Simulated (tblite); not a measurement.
# Relaxed scan, with input and output: C5H7B

The run: relaxed scan of C5H7B. Method and program: GFN2-xTB relaxed scan under a harmonic restraint, gas phase (tblite 0.8.0).

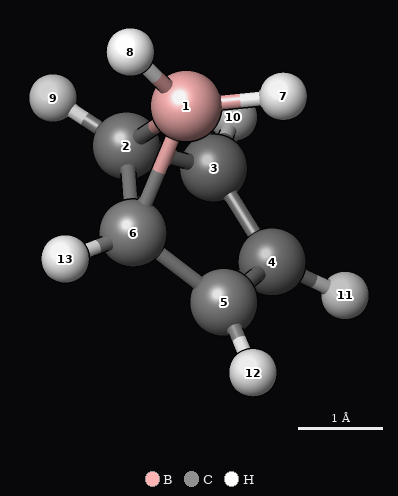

**Figure 1.** The structure as given in the input (ball-and-stick view, seen at a tilt; atoms are numbered from 1 in the order of the input). Bond lengths as drawn: B–C 1.71 Å, B–H 1.17 Å, C–C 1.39 to 1.46 Å and C–H 1.07 to 1.08 Å.

Results in brief

- outcome: converged
- hardware: 1 CPU thread, shared host
- wall time: 0.83 s
- peak memory: 0.19 GiB

The input
```
{"job": {"xc": "GFN2-xTB", "basis": "xTB", "coordinate": [["d", [0, 1], 1], ["d", [0, 3], -1]], "kind": "drive"}, "charge": 0, "multiplicity": 1}
B      1.444170    -0.204638    -0.325337
C      0.412823     0.532522     0.823179
C     -0.581610     1.248486     0.113189
C     -1.405686     0.353134    -0.551955
C     -0.978199    -0.936889    -0.275542
C      0.155541    -0.884141     0.571324
H      1.255368     0.031850    -1.454630
H      2.526430    -0.467780     0.043403
H      0.953645     0.923996     1.666692
H     -0.647969     2.321210     0.060473
H     -2.214268     0.616728    -1.209448
H     -1.402636    -1.839256    -0.679939
H      0.478003    -1.694735     1.200863
```

The first line tells a small driver script what to run in tblite; the rest is the geometry in Å.

Command:
```bash
OMP_NUM_THREADS=1 python <driver script> task.json out
```

Output
```
point  coordinate     E/eV
  0     -1.067     -420.50303
  1     -0.931     -420.44348
  2     -0.742     -420.37136
  3     -0.591     -420.40226
  4     -0.441     -420.43385
  5     -0.287     -420.47198
  6     -0.140     -420.50836
  7      0.000     -420.52199
```

Hardware used: one thread of Arm Neoverse V2. The machine was shared with other jobs.
